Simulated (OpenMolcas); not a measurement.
## Run report: SnClF₂, excited-state calculation (part 1 of 2)

- system: SnClF₂, multiplicity 2, SMILES [F][Sn]([F])[Cl]
- method: CASSCF/STO-3G (OpenMolcas 26.06)

The geometry comes from this level: GFN2-xTB.

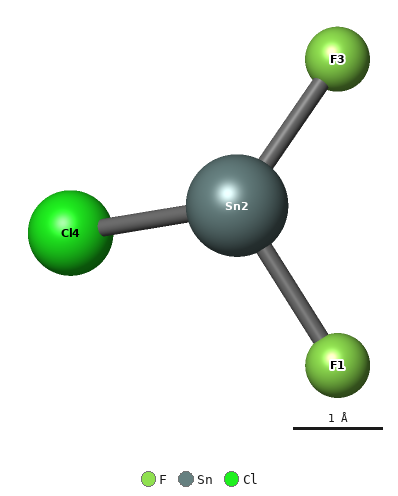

Fig. 1: The input geometry (ball-and-stick view, seen at a tilt; atoms are numbered from 1 in the order of the input). Sticks mark near contacts. Bond lengths as drawn: Cl–Sn 2.42 Å and F–Sn 2.14 Å.

**Results in brief**

- outcome: converged
- total energy: −6614.048597 hartree
- CASSCF energy: −6614.048597 hartree
- basis functions: 46
- hardware: 1 thread of Intel Xeon @ 2.50GHz (Skylake/Cascade Lake), 16 GiB of memory available, shared host
- wall time: 33 s
- peak memory: 0.38 GiB

**Remarks**

Also noted for this run: an active orbital turned away from the chosen space.

**The input**
```
&GATEWAY
Coord
4
angstrom
F       -1.154300      -0.488470       1.644060
Sn       0.225340       0.442010       0.293970
F        1.882660      -0.837710      -0.160160
Cl      -0.953710       0.884170      -1.777880
Basis
STO-3G
Group
NoSym
&SEWARD
&RASSCF
FileOrb
$CurrDir/step1.UnaOrb
Spin
2
Nactel
11 0 0
Inactive
37
Ras2
9
CIRoot
5 5 1
OrbListing
Nothing
OrbAppear
Compact
```

Launch command:
```bash
export MOLCAS_MEM=1860
pymolcas step2.input > step2.log
```

**The program's output**
```
--- Start Module: gateway ---

                                              &GATEWAY

                       available to each process: 1.9 GB of memory, 1 thread

++    Symmetry information:
      ---------------------

                    Character Table for C1

                             E
                    a        1  x, y, xy, Rz, z, xz, Ry, yz, Rx, I
--

++    Basis set information:
      ----------------------

      Basis set label: F.STO-3G.........

      Electronic valence basis set:
      ------------------
      Associated Effective Charge   9.000000 au
      Associated Actual Charge      9.000000 au
      Nuclear Model: Point charge

      Shell  nPrim  nBasis  Cartesian Spherical Contaminant
         s       6       2        X
         p       3       1        X

      Basis set label: SN.STO-3G.........

      Electronic valence basis set:
      ------------------
      Associated Effective Charge  50.000000 au
      Associated Actual Charge     50.000000 au
      Nuclear Model: Point charge

      Shell  nPrim  nBasis  Cartesian Spherical Contaminant
         s      15       5        X
         p      12       4        X
         d       6       2                 X

      Basis set label: F.STO-3G.........

      Electronic valence basis set:
      ------------------
      Associated Effective Charge   9.000000 au
      Associated Actual Charge      9.000000 au
      Nuclear Model: Point charge

      Shell  nPrim  nBasis  Cartesian Spherical Contaminant
         s       6       2        X
         p       3       1        X

      Basis set label: CL.STO-3G.........

      Electronic valence basis set:
      ------------------
      Associated Effective Charge  17.000000 au
      Associated Actual Charge     17.000000 au
      Nuclear Model: Point charge

      Shell  nPrim  nBasis  Cartesian Spherical Contaminant
         s       9       3        X
         p       6       2        X
--

++    Molecular structure info:
      -------------------------

                    ************************************************
                    **** Cartesian Coordinates / bohr, angstrom ****
                    ************************************************

     Center  Label                x              y              z                     x              y              z
        1      F1              -2.181311      -0.923075       3.106823             -1.154300      -0.488470       1.644060
        2      SN2              0.425831       0.835278       0.555523              0.225340       0.442010       0.293970
        3      F3               3.557712      -1.583042      -0.302659              1.882660      -0.837710      -0.160160
        4      CL4             -1.802251       1.670839      -3.359706             -0.953710       0.884170      -1.777880

                    ***************************************
                    *    InterNuclear Distances / bohr    *
                    ***************************************

               1 F1            2 SN2           3 F3            4 CL4
    1 F1       0.000000
    2 SN2      4.049460        0.000000
    3 F3       6.707943        4.048880        0.000000
    4 CL4      6.977684        4.581651        6.975850        0.000000

                    *******************************************
                    *    InterNuclear Distances / angstrom    *
                    *******************************************

               1 F1            2 SN2           3 F3            4 CL4
    1 F1       0.000000
    2 SN2      2.142882        0.000000
    3 F3       3.549691        2.142575        0.000000
    4 CL4      3.692431        2.424505        3.691461        0.000000
--

            Nuclear Potential Energy            463.72551134 au

--- Stop Module: gateway /rc=_RC_ALL_IS_WELL_ ---

--- Start Module: seward ---

                                              &SEWARD

                       available to each process: 1.9 GB of memory, 1 thread

               SEWARD will generate:
                  Multipole Moment integrals up to order  2
                  Kinetic Energy integrals
                  Nuclear Attraction integrals (point charge)
                  One-Electron Hamiltonian integrals
                  Velocity integrals
                  Orbital angular momentum around (  0.0735   0.5754   0.0124 )
                  Velocity quadrupole around (  0.0735   0.5754   0.0124 )
                  Two-Electron Repulsion integrals

                   Integrals are discarded if absolute value <: 1.00E-14
                   Integral cutoff threshold is set to       <: 1.00E-16

            Nuclear Potential Energy            463.72551134 au

      Basis set specifications :
      Symmetry species         a
      Basis functions           46

--- Stop Module: seward /rc=_RC_ALL_IS_WELL_ ---
--- Module seward spent 1 second ---

--- Start Module: rasscf ---

                                              &RASSCF

                       available to each process: 1.9 GB of memory, 1 thread

      Header of the ONEINT file:
      --------------------------

      OrdInt status: non-squared

      Cartesian coordinates in angstrom:
      -----------------------------------------------------
      No.  Label        X            Y            Z
      -----------------------------------------------------
       1   F1        -1.15430000  -0.48847000   1.64406000
       2   SN2        0.22534000   0.44201000   0.29397000
       3   F3         1.88266000  -0.83771000  -0.16016000
       4   CL4       -0.95371000   0.88417000  -1.77788000
      -----------------------------------------------------
      Nuclear repulsion energy =  463.72551134

++    Wave function specifications:
      -----------------------------

      Number of closed shell electrons          74
      Number of electrons in active shells      11
      Max number of holes in RAS1 space          0
      Max nr of electrons in RAS3 space          0
      Number of inactive orbitals               37
      Number of active orbitals                  9
      Number of secondary orbitals               0
      Spin quantum number                      0.5
      State symmetry                             1
--

++    Orbital specifications:
      -----------------------

      Symmetry species                           1
                                                 a
      Frozen orbitals                            0
      Inactive orbitals                         37
      Active orbitals                            9
      RAS1 orbitals                              0
      RAS2 orbitals                              9
      RAS3 orbitals                              0
      Secondary orbitals                         0
      Deleted orbitals                           0
      Number of basis functions                 46
--

++    CI expansion specifications:
      ----------------------------

      Number of CSFs                          6048
      Number of determinants                 10584
      Number of root(s) required                 5
      Root chosen for geometry opt.              5
      CI roots used                              1     2     3     4     5
      weights                                0.200 0.200 0.200 0.200 0.200
      highest root included in the CI            5
      max. size of the explicit Hamiltonian    200
--

++    Optimization specifications:
      ----------------------------

      RASSCF algorithm: Conventional
      Maximum number of macro iterations       200
      Maximum number of SX iterations          100
      Threshold for RASSCF energy            1.000E-08
      Threshold for max MO rotation          1.000E-01
      Threshold for max BLB element          1.000E-04
      Level shift parameter                  5.000E-01
      Make Quasi-Newton update
--

      The MO-coefficients are taken from the file:
      step1.UnaOrb
      Title:UHF natural orbitals

      Total molecular charge    0.00

      ************************************************************************************************************************
      *                                            Wave function control section                                             *
      ************************************************************************************************************************

                                         RASSCF iterations: Energy and convergence statistics
                                         ----------------------------------------------------

          iter iter root      energy       change     param      element    value   shift minimum  type update hh:mm:ss
 Nr of preliminary CI iterations:   7
 ###############################################################################
 ###    WARNING: Large orbital rotation.                                     ###
 ###############################################################################
      Molecular orbital  38 of symmetry 1 MO space 2  weight is    0.146298
 ###############################################################################
 ###    WARNING: Large orbital rotation.                                     ###
 ###############################################################################
      Molecular orbital  39 of symmetry 1 MO space 2  weight is    0.337617
      Total energies have been shifted. Add                -6000.00 au
        1   1   78    0  -613.87854997    0.00E+00  -4.85E-01*  33  45 1 -2.19E-02*  0.00   0.00    SX    NO    0:00:00
        2  12  101    0  -613.89345046   -1.49E-02* -2.94E-01*  37  38 1  1.50E-02*  0.17   0.00    SX    NO    0:00:01
        3  13  101    0  -613.91542248   -2.20E-02* -3.52E-01*  37  38 1 -1.98E-02*  0.12   0.00    SX    NO    0:00:01
        4  12   75    0  -613.91021604    5.21E-03* -3.96E-01*  35  38 1 -1.38E-02*  0.12   0.00    SX    NO    0:00:00
        5  13  101    0  -613.91650780   -6.29E-03* -1.14E-01*  32  39 1  1.88E-02*  0.16   0.58    SX   YES    0:00:01
        6   9   77    0  -613.93788451   -2.14E-02* -1.41E-01*  31  39 1 -1.35E-02*  0.12   2.06    QN   YES    0:00:00
        7   7   93    0  -613.94683060   -8.95E-03*  7.39E-02   31  39 1 -6.79E-03*  0.10   0.95    QN   YES    0:00:00
        8   7   25    0  -613.94924404   -2.41E-03* -3.65E-02   32  46 1  5.40E-03*  0.10   0.83    QN   YES    0:00:00
        9   5   31    0  -613.94994969   -7.06E-04* -3.22E-02   32  46 1  2.72E-03*  0.10   0.98    QN   YES    0:00:00
       10   8   25    0  -613.95015524   -2.06E-04* -1.67E-02   31  46 1  1.88E-03*  0.10   0.70    QN   YES    0:00:00
       11   8   25    0  -613.95038457   -2.29E-04*  1.62E-02   33  45 1  1.38E-03*  0.10   1.58    QN   YES    0:00:00
       12   8   24    0  -613.95051017   -1.26E-04* -1.77E-02   33  45 1  1.03E-03*  0.10   1.37    QN   YES    0:00:00
       13   9   26    0  -613.95055633   -4.62E-05* -1.27E-02   37  38 1 -9.02E-04*  0.10   0.71    QN   YES    0:00:00
       14  10   24    0  -613.95061933   -6.30E-05* -1.12E-02   31  46 1 -9.19E-04*  0.10   1.40    QN   YES    0:00:00
       15   9   24    0  -613.95065580   -3.65E-05*  2.30E-02   32  46 1 -5.48E-04*  0.10   1.63    QN   YES    0:00:00
       16  11   24    0  -613.95068565   -2.99E-05* -2.11E-02   32  38 1  5.38E-04*  0.10   0.92    QN   YES    0:00:00
       17  12   24    0  -613.95072401   -3.84E-05*  3.32E-02   33  45 1 -6.07E-04*  0.09   1.51    QN   YES    0:00:00
       18  12   25    0  -613.95078419   -6.02E-05* -1.41E-01*  30  46 1 -9.82E-04*  0.09   2.50    QN   YES    0:00:00
       19  14   25    0  -613.95102247   -2.38E-04* -1.83E-01*  32  46 1  2.48E-03*  0.09   1.97    QN   YES    0:00:01
       20  14   28    0  -613.95126802   -2.46E-04* -8.70E-02   32  46 1  3.95E-03*  0.08   1.36    QN   YES    0:00:00
       21  11   40    0  -613.95141726   -1.49E-04* -5.28E-02   32  46 1  4.00E-03*  0.08   2.08    QN   YES    0:00:00
       22  10   60    0  -613.95161333   -1.96E-04*  5.87E-02   30  39 1  3.51E-03*  0.08   2.16    QN   YES    0:00:00
       23  10   57    0  -613.95183832   -2.25E-04* -6.05E-02   30  39 1  3.10E-03*  0.08   2.19    QN   YES    0:00:00
       24  10   27    0  -613.95207453   -2.36E-04* -3.37E-02   32  44 1 -2.25E-03*  0.08   1.83    QN   YES    0:00:00
       25   8   27    0  -613.95224572   -1.71E-04* -1.05E-02   32  44 1 -1.27E-03*  0.08   1.58    QN   YES    0:00:00
       26   6   25    0  -613.95232410   -7.84E-05*  1.04E-02   32  46 1 -8.47E-04*  0.08   1.42    QN   YES    0:00:00
       27   8   24    0  -613.95234425   -2.02E-05*  5.41E-03   32  46 1 -2.61E-04*  0.08   1.20    QN   YES    0:00:00
       28   8   23    0  -613.95234804   -3.78E-06* -1.75E-03   35  44 1 -1.49E-04*  0.08   1.04    QN   YES    0:00:00
       29   9   23    0  -613.95235017   -2.14E-06*  4.77E-03   31  44 1  1.46E-04*  0.08   2.17    QN   YES    0:00:00
       30  11   23    0  -613.95235408   -3.91E-06* -1.08E-02   37  44 1 -1.67E-04*  0.08   2.14    QN   YES    0:00:00
       31  11   23    0  -613.95235966   -5.57E-06*  1.47E-02   37  44 1 -3.15E-04*  0.08   2.01    QN   YES    0:00:00
       32  12   23    0  -613.95236595   -6.30E-06*  1.47E-02   37  46 1  3.83E-04*  0.08   1.76    QN   YES    0:00:00
       33  11   22    0  -613.95237031   -4.36E-06* -4.83E-03   37  46 1  2.87E-04*  0.08   1.46    QN   YES    0:00:00
       34   8   20    0  -613.95237183   -1.52E-06*  1.62E-03   37  46 1  1.25E-04*  0.08   1.23    QN   YES    0:00:00
       35   7   20    0  -613.95237216   -3.26E-07* -6.49E-04   31  44 1 -4.47E-05   0.08   1.18    QN   YES    0:00:00
       36   6   20    0  -613.95237226   -1.05E-07*  3.98E-04   37  44 1  3.81E-05   0.08   1.52    QN   YES    0:00:00
       37   4   15    0  -613.95237233   -6.39E-08* -7.07E-04   37  46 1 -2.62E-05   0.08   1.44    QN   YES    0:00:00
       38   6   18    0  -613.95237235   -2.61E-08* -5.63E-04   35  46 1  1.99E-05   0.08   1.21    QN   YES    0:00:00
       39   4   17    0  -613.95237236   -8.98E-09   1.63E-04   37  44 1 -1.15E-05   0.08   1.21    QN   YES    0:00:00
      Convergence after 39 iterations
       40   3   17    0  -613.95237237   -3.94E-09   1.63E-04   37  39 1 -5.19E-06   0.08   1.21    QN   YES    0:00:00

      ************************************************************************************************************************
                                                      Wave function printout:
                       occupation of active orbitals, and spin coupling of open shells (u,d: Spin up or down)
      ************************************************************************************************************************

      Note: transformation to natural orbitals
      has been made, which may change the order of the CSFs.
```
